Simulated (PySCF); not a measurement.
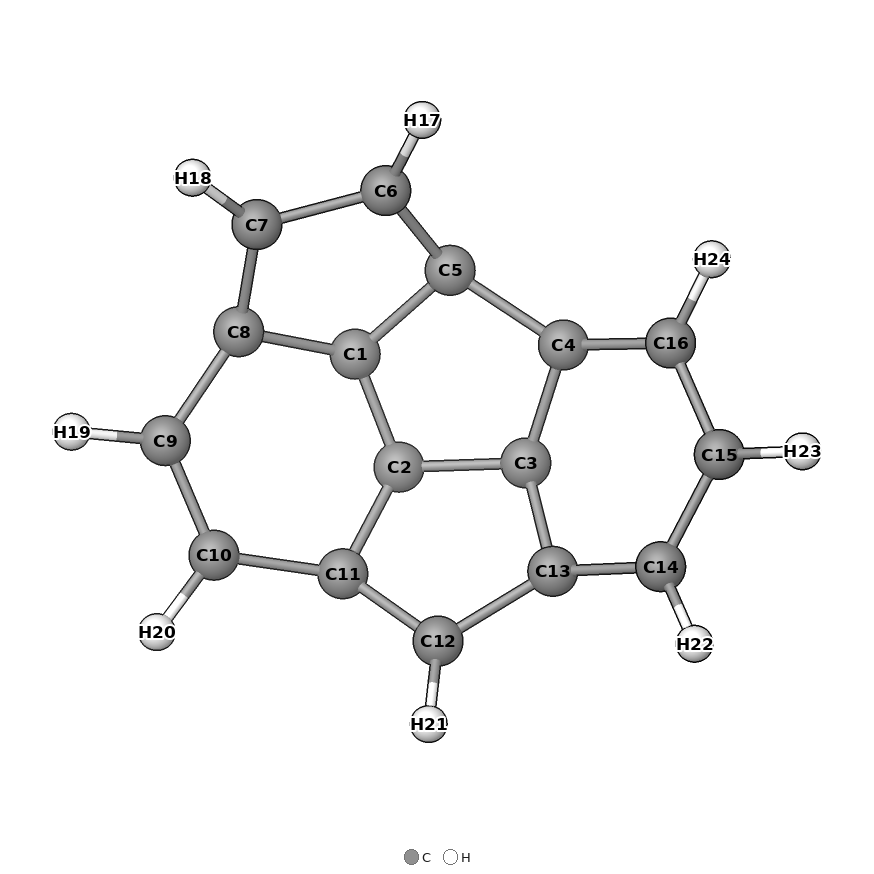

The geometry was computed by an optimisation with GFN2-xTB. No frequency run is at hand to confirm it as a minimum. Level of theory: delta-SCF UKS SCAN, pcX-2 on the ionised atom, pcseg-1 elsewhere, spin-free X2C (atomic blocks) (PySCF 2.14.0).

Give the core-electron binding energies (to vacuum) of C5 1s, C15 1s.

```tsv
atom	level	binding energy (eV)
C5	1s	289.8
C15	1s	289.7
```

Cost: the PySCF run behind this (24 atoms in its input) took 4.4 min of wall time on one thread of Arm Neoverse N1, with a peak memory of 0.68 GiB. The host was shared with other jobs, which can slow a run.
